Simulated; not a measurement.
**Heated and quenched cell Ti24O48, uniform strain +4.5 %**

Wanted: trajectory, final structure and frontier levels (PBEsol and HSE06).

Method: density functional theory, PAW datasets, plane waves.

## 1. Starting point

72 atoms (24 Ti, 48 O); a = 9.596 Å, b = 9.596 Å, c = 9.213 Å, α = 90.00°, β = 90.00°, γ = 90.00°. All atoms were shaken off their sites by about 0.15 Å along each axis.

Plan of the steps: (2) PBEsol dynamics at the Γ point alone, on 1 × data-centre GPU with 8 threads; (3) PBEsol relaxation at the Γ point alone, on 1 × data-centre GPU with 8 threads; (4) HSE06 single point at the Γ point alone, on 1 × data-centre GPU with 8 threads.

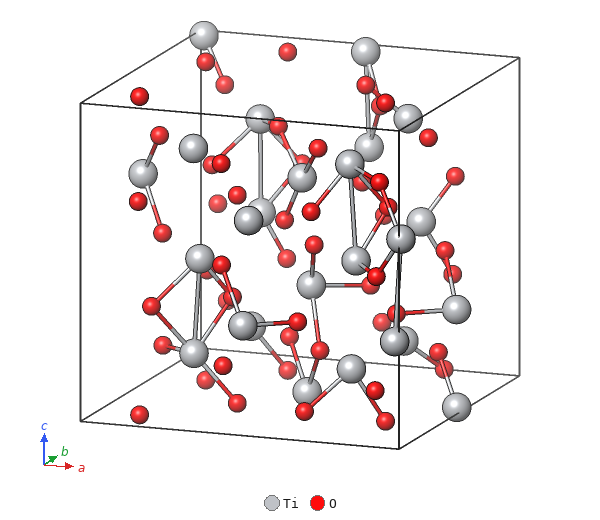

The starting cell, seen slightly off an axis (titanium light grey, oxygen red). Atoms on faces are repeated.

## 2. Molecular dynamics with a thermostat

The input, in.yaml:

```yaml
accuracy: low
crystal:
  lattice:
    - [9.596055, 0.000000, 0.000000]
    - [0.000000, 9.596055, 0.000000]
    - [0.000000, 0.000000, 9.213360]
  atoms:
    - { symbol: Ti, position: [0.012673, 0.991577, 0.985237] }
    - { symbol: Ti, position: [0.979766, 0.016831, 0.332481] }
    - { symbol: Ti, position: [0.991725, 0.038060, 0.650837] }
    - { symbol: Ti, position: [0.980271, 0.531151, 0.007574] }
    - { symbol: Ti, position: [0.994749, 0.491609, 0.325166] }
    - { symbol: Ti, position: [0.012087, 0.488031, 0.666845] }
    - { symbol: Ti, position: [0.524788, 0.980231, 0.981560] }
    - { symbol: Ti, position: [0.507530, 0.006264, 0.343591] }
    - { symbol: Ti, position: [0.526796, 0.002879, 0.676544] }
    - { symbol: Ti, position: [0.517508, 0.513222, 0.019987] }
    - { symbol: Ti, position: [0.533836, 0.504724, 0.359076] }
    - { symbol: Ti, position: [0.504471, 0.505603, 0.693131] }
    - { symbol: Ti, position: [0.247410, 0.288171, 0.169368] }
    - { symbol: Ti, position: [0.275132, 0.264342, 0.474494] }
    - { symbol: Ti, position: [0.262197, 0.244754, 0.824204] }
    - { symbol: Ti, position: [0.252354, 0.751289, 0.148122] }
    - { symbol: Ti, position: [0.270521, 0.783944, 0.499331] }
    - { symbol: Ti, position: [0.276135, 0.762047, 0.798892] }
    - { symbol: Ti, position: [0.747741, 0.272024, 0.167417] }
    - { symbol: Ti, position: [0.769625, 0.252433, 0.513664] }
    - { symbol: Ti, position: [0.751866, 0.248206, 0.816809] }
    - { symbol: Ti, position: [0.736440, 0.737387, 0.147136] }
    - { symbol: Ti, position: [0.778378, 0.770001, 0.517528] }
    - { symbol: Ti, position: [0.747107, 0.744588, 0.845095] }
    - { symbol: O, position: [0.136027, 0.131400, 0.002343] }
    - { symbol: O, position: [0.149382, 0.194863, 0.329999] }
    - { symbol: O, position: [0.130499, 0.134577, 0.671444] }
    - { symbol: O, position: [0.152853, 0.635775, 0.996810] }
    - { symbol: O, position: [0.147531, 0.660415, 0.336407] }
    - { symbol: O, position: [0.176249, 0.626116, 0.677462] }
    - { symbol: O, position: [0.640745, 0.165681, 0.048866] }
    - { symbol: O, position: [0.629387, 0.138565, 0.335941] }
    - { symbol: O, position: [0.659564, 0.170450, 0.677269] }
    - { symbol: O, position: [0.645435, 0.662001, 0.960666] }
    - { symbol: O, position: [0.664917, 0.649965, 0.336032] }
    - { symbol: O, position: [0.624351, 0.686775, 0.648368] }
    - { symbol: O, position: [0.368682, 0.326813, 0.014266] }
    - { symbol: O, position: [0.346273, 0.345937, 0.341732] }
    - { symbol: O, position: [0.356244, 0.359700, 0.659138] }
    - { symbol: O, position: [0.333341, 0.839297, 0.996374] }
    - { symbol: O, position: [0.335636, 0.824950, 0.351111] }
    - { symbol: O, position: [0.387761, 0.815099, 0.656160] }
    - { symbol: O, position: [0.831407, 0.333781, 0.996327] }
    - { symbol: O, position: [0.846173, 0.384294, 0.323688] }
    - { symbol: O, position: [0.836835, 0.342152, 0.667051] }
    - { symbol: O, position: [0.821290, 0.847739, 0.039929] }
    - { symbol: O, position: [0.850694, 0.839897, 0.343002] }
    - { symbol: O, position: [0.858989, 0.839862, 0.651721] }
    - { symbol: O, position: [0.102405, 0.413905, 0.153036] }
    - { symbol: O, position: [0.106781, 0.399046, 0.509129] }
    - { symbol: O, position: [0.101440, 0.388622, 0.818076] }
    - { symbol: O, position: [0.116030, 0.910793, 0.179801] }
    - { symbol: O, position: [0.086029, 0.912914, 0.481379] }
    - { symbol: O, position: [0.102061, 0.928177, 0.853126] }
    - { symbol: O, position: [0.593968, 0.417038, 0.178484] }
    - { symbol: O, position: [0.583144, 0.397579, 0.513976] }
    - { symbol: O, position: [0.599023, 0.388199, 0.821413] }
    - { symbol: O, position: [0.593827, 0.932608, 0.148652] }
    - { symbol: O, position: [0.606498, 0.917873, 0.488790] }
    - { symbol: O, position: [0.599089, 0.904521, 0.835295] }
    - { symbol: O, position: [0.401164, 0.122891, 0.181580] }
    - { symbol: O, position: [0.408011, 0.092496, 0.505874] }
    - { symbol: O, position: [0.406083, 0.094019, 0.824098] }
    - { symbol: O, position: [0.421056, 0.621488, 0.160223] }
    - { symbol: O, position: [0.420558, 0.582025, 0.535839] }
    - { symbol: O, position: [0.395944, 0.595735, 0.824899] }
    - { symbol: O, position: [0.881920, 0.113820, 0.147519] }
    - { symbol: O, position: [0.892926, 0.094624, 0.511284] }
    - { symbol: O, position: [0.899311, 0.103803, 0.805904] }
    - { symbol: O, position: [0.897714, 0.597063, 0.158162] }
    - { symbol: O, position: [0.912787, 0.612434, 0.475492] }
    - { symbol: O, position: [0.878382, 0.565459, 0.837629] }
kpoints:
  mp_grid: { grid: [1, 1, 1] }
hamiltonian:
  xc: pbesol
scf:
  occupations: { method: fermi_dirac, width: 0.1 }
md:
  ensemble: nvt_langevin
  timestep: 2.5
  n_steps: 600
  temperature: 4000
  temperature_schedule: [{ n_steps: 240, end_temperature: 4000 }, { n_steps: 360, end_temperature: 300 }]
  friction: 0.02
  initial_velocities: maxwell_boltzmann
  seed: 1
```

From the report of the run (the log itself wasn't saved):

```csv
item,value
plane waves,16587
k points,1
bands,360
electrons,576
SCF iterations of the last step,11
free energy (eV),-86375.9855
E at zero smearing (eV),-86375.9852
Fermi energy (eV),8.295
largest force (eV/Å),3.629 on atom 1
```

It took 6.9 min on 1 × data-centre GPU with 8 threads, shared host; peak host memory 2 GiB.

Samples of the trajectory:

```csv
step,time (fs),T (K),potential energy change (meV/atom)
0,0,3944,0
30,75,3731,202
60,150,4170,265
90,225,4216,257
120,300,3984,276
150,375,3934,299
180,450,3755,232
210,525,4735,265
240,600,4170,447
270,675,3788,320
300,750,3232,335
330,825,3132,248
360,900,3271,215
390,975,2614,269
420,1050,2887,167
450,1125,2651,29
480,1200,1684,1
510,1275,1477,-2
540,1350,969,-67
570,1425,880,-129
600,1500,484,-173
```

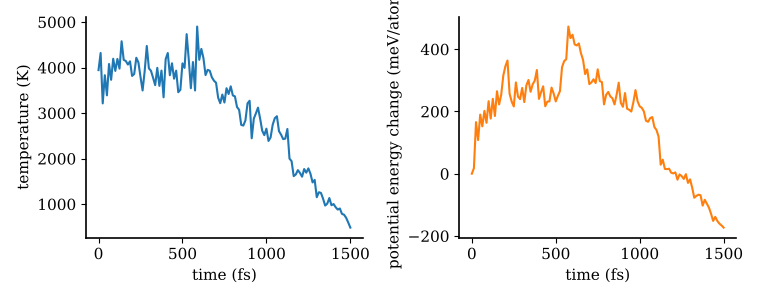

Temperature and potential energy against time.

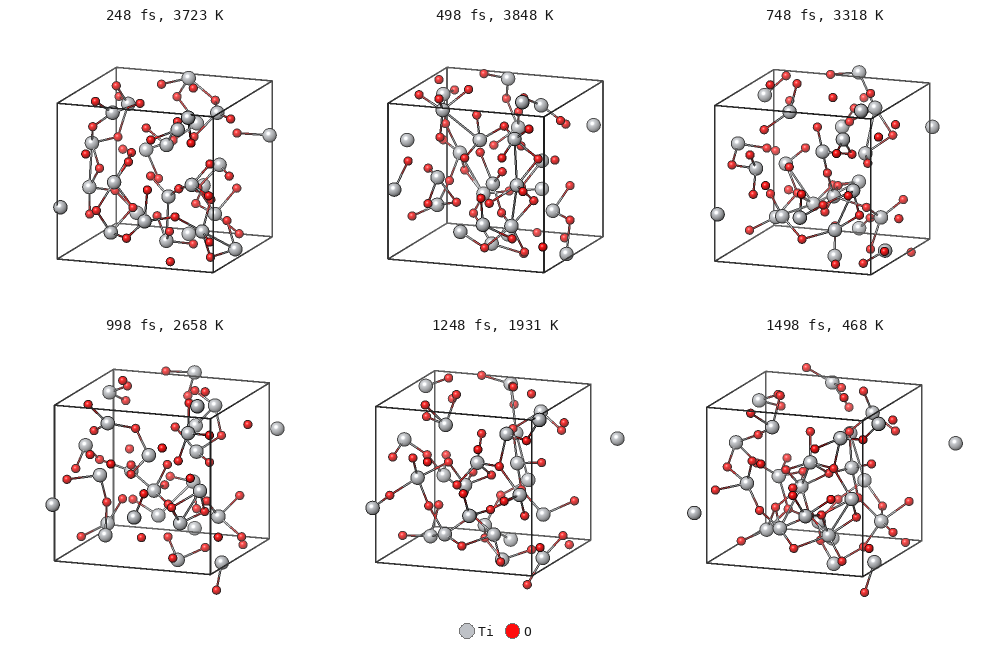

Frames of the run.

How far the atoms ended from their starts, median: O 1.32 Å, Ti 1.20 Å.

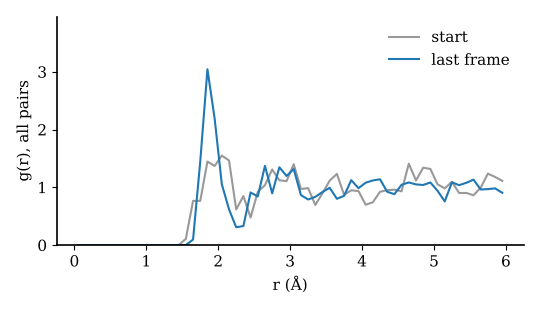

Pair distribution of the start and of the last frame.

## 3. Relaxation of the positions (PBEsol)

The input, in.yaml:

```yaml
crystal:
  lattice:
    - [9.596055, 0.000000, 0.000000]
    - [0.000000, 9.596055, 0.000000]
    - [0.000000, 0.000000, 9.213360]
  atoms:
    - { symbol: Ti, position: [0.067694, 0.090253, 0.964861] }
    - { symbol: Ti, position: [0.915080, 0.011776, 0.311867] }
    - { symbol: Ti, position: [0.209310, 0.020185, 0.639929] }
    - { symbol: Ti, position: [0.896345, 0.471158, 0.975810] }
    - { symbol: Ti, position: [0.160165, 0.589696, 0.092298] }
    - { symbol: Ti, position: [0.974237, 0.561159, 0.643502] }
    - { symbol: Ti, position: [0.383670, 0.109529, 0.936942] }
    - { symbol: Ti, position: [0.623088, 0.025534, 0.350314] }
    - { symbol: Ti, position: [0.527787, 0.034285, 0.640205] }
    - { symbol: Ti, position: [0.579543, 0.619912, 0.902891] }
    - { symbol: Ti, position: [0.402011, 0.544212, 0.401868] }
    - { symbol: Ti, position: [0.526965, 0.361686, 0.609678] }
    - { symbol: Ti, position: [0.339098, 0.344378, 0.172589] }
    - { symbol: Ti, position: [0.147469, 0.294201, 0.456388] }
    - { symbol: Ti, position: [0.275985, 0.379001, 0.809053] }
    - { symbol: Ti, position: [0.392984, 0.863814, 0.100991] }
    - { symbol: Ti, position: [0.169467, 0.771731, 0.396456] }
    - { symbol: Ti, position: [0.031607, 0.802961, 0.861831] }
    - { symbol: Ti, position: [0.653136, 0.336159, 0.158160] }
    - { symbol: Ti, position: [0.817751, 0.292092, 0.416978] }
    - { symbol: Ti, position: [0.769345, 0.229288, 0.816626] }
    - { symbol: Ti, position: [0.826744, 0.771194, 0.163426] }
    - { symbol: Ti, position: [0.662334, 0.708209, 0.507558] }
    - { symbol: Ti, position: [0.737541, 0.861791, 0.831052] }
    - { symbol: O, position: [0.196635, 0.225973, 0.923982] }
    - { symbol: O, position: [0.980429, 0.198612, 0.421103] }
    - { symbol: O, position: [0.210174, 0.213651, 0.622799] }
    - { symbol: O, position: [0.186191, 0.713553, 0.935175] }
    - { symbol: O, position: [0.247801, 0.508976, 0.262883] }
    - { symbol: O, position: [0.074504, 0.654440, 0.499634] }
    - { symbol: O, position: [0.768461, 0.260375, 0.019221] }
    - { symbol: O, position: [0.652779, 0.215428, 0.316602] }
    - { symbol: O, position: [0.671782, 0.049483, 0.781205] }
    - { symbol: O, position: [0.719969, 0.755960, 0.993834] }
    - { symbol: O, position: [0.696943, 0.721223, 0.313441] }
    - { symbol: O, position: [0.637013, 0.729032, 0.730954] }
    - { symbol: O, position: [0.295314, 0.467137, 0.991871] }
    - { symbol: O, position: [0.245356, 0.243718, 0.303768] }
    - { symbol: O, position: [0.492727, 0.152186, 0.493615] }
    - { symbol: O, position: [0.257110, 0.009388, 0.042981] }
    - { symbol: O, position: [0.484327, 0.950571, 0.232105] }
    - { symbol: O, position: [0.348622, 0.707632, 0.455904] }
    - { symbol: O, position: [0.854185, 0.419022, 0.789565] }
    - { symbol: O, position: [0.801761, 0.413980, 0.268101] }
    - { symbol: O, position: [0.707849, 0.281348, 0.602634] }
    - { symbol: O, position: [0.930454, 0.908159, 0.001039] }
    - { symbol: O, position: [0.981988, 0.829867, 0.291611] }
    - { symbol: O, position: [0.892360, 0.846276, 0.731240] }
    - { symbol: O, position: [0.062923, 0.412096, 0.051178] }
    - { symbol: O, position: [0.976171, 0.412908, 0.519947] }
    - { symbol: O, position: [0.151461, 0.472005, 0.728060] }
    - { symbol: O, position: [0.229950, 0.771509, 0.191683] }
    - { symbol: O, position: [0.158459, 0.941599, 0.471708] }
    - { symbol: O, position: [0.113918, 0.963244, 0.796994] }
    - { symbol: O, position: [0.489285, 0.444328, 0.245109] }
    - { symbol: O, position: [0.584365, 0.523420, 0.507867] }
    - { symbol: O, position: [0.689549, 0.501782, 0.007792] }
    - { symbol: O, position: [0.759373, 0.963903, 0.208892] }
    - { symbol: O, position: [0.588794, 0.897067, 0.509416] }
    - { symbol: O, position: [0.498246, 0.962408, 0.949826] }
    - { symbol: O, position: [0.471024, 0.231439, 0.081809] }
    - { symbol: O, position: [0.368919, 0.946265, 0.681284] }
    - { symbol: O, position: [0.452730, 0.217257, 0.759511] }
    - { symbol: O, position: [0.467569, 0.693917, 0.026649] }
    - { symbol: O, position: [0.345406, 0.417950, 0.532414] }
    - { symbol: O, position: [0.478873, 0.487287, 0.772510] }
    - { symbol: O, position: [0.000572, 0.104957, 0.156349] }
    - { symbol: O, position: [0.780390, 0.046647, 0.465727] }
    - { symbol: O, position: [0.939639, 0.157362, 0.836793] }
    - { symbol: O, position: [0.957773, 0.629438, 0.135576] }
    - { symbol: O, position: [0.817453, 0.634767, 0.561486] }
    - { symbol: O, position: [0.953887, 0.625723, 0.858013] }
kpoints:
  mp_grid: { grid: [1, 1, 1] }
hamiltonian:
  xc: pbesol
scf:
  occupations: { method: fermi_dirac, width: 0.01 }
relax:
  f_tol: 0.03
  max_steps: 80
  escape_saddle: false
  adjacent_minimum: "off"
output:
  forces: true
  eigenvalues: true
  populations: true
```

Only the run's report was kept, not its log:

```csv
item,value
plane waves,16587
k points,1
bands,360
electrons,576
SCF iterations of the last step,8
free energy (eV),-86382.7710
E at zero smearing (eV),-86382.7710
Fermi energy (eV),8.140
largest force (eV/Å),0.017 on atom 32
```

Wall time 24 s (1 × data-centre GPU with 8 threads, shared host); peak host memory 1.9 GiB.

The walk:

```csv
accepted step,energy change (eV),largest force component (eV/Å),SCF cycles
1,0.000,3.518,9
2,-3.835,1.737,8
3,-5.395,0.565,8
4,-5.830,0.318,8
5,-5.959,0.400,9
6,-6.077,0.557,8
7,-6.146,0.383,7
8,-6.184,0.217,6
9,-6.235,0.591,9
10,-6.302,0.260,6
11,-6.455,0.280,8
12,-6.595,0.268,8
13,-6.742,0.196,7
14,-6.767,0.172,12
15,-6.773,0.186,7
16,-6.776,0.114,7
17,-6.785,0.042,10
18,-6.785,0.015,8
```

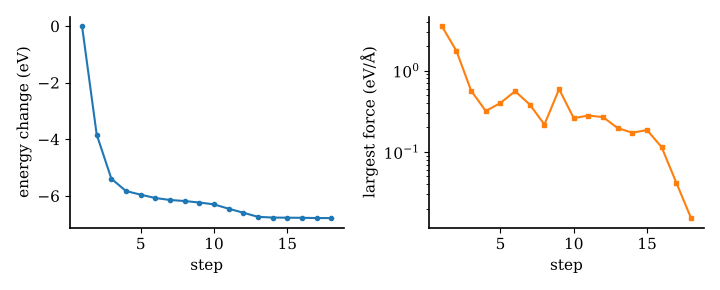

Energy and largest force component along the relaxation.

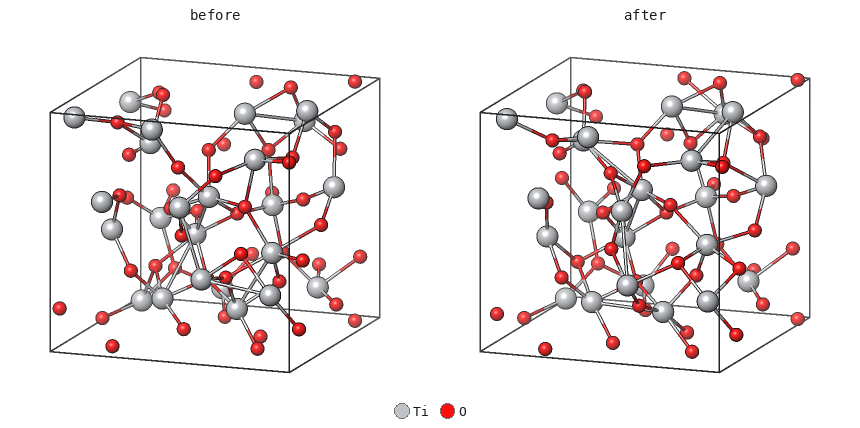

Before and after, at one scale.

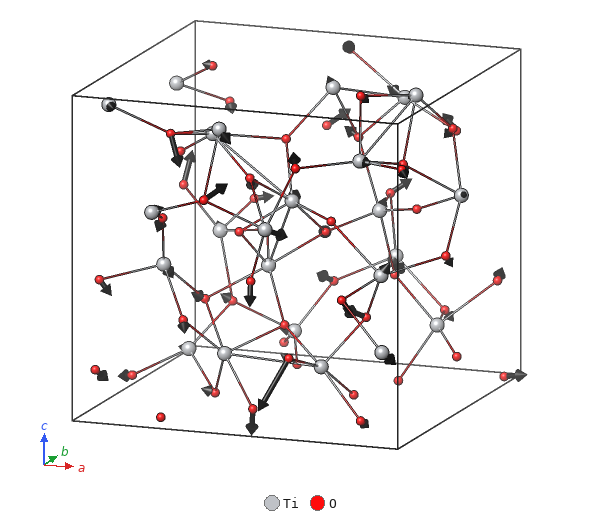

The relaxed cell; black arrows show the larger shifts of the atoms, drawn 1.4 times longer.

Bond lengths by pair after relaxation (within a distance cut, which drops stretched bonds):

```csv
pair,count,mean (Å),spread (Å),least,most
O–Ti,126,1.933,0.124,1.695,2.236
```

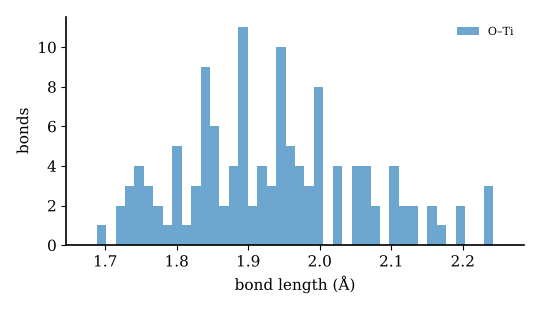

Spread of the bond lengths.

Top filled level 6.851 eV, lowest empty level 9.425 eV: 2.57 eV apart at the Γ point alone.

[end of part 1 of 2]
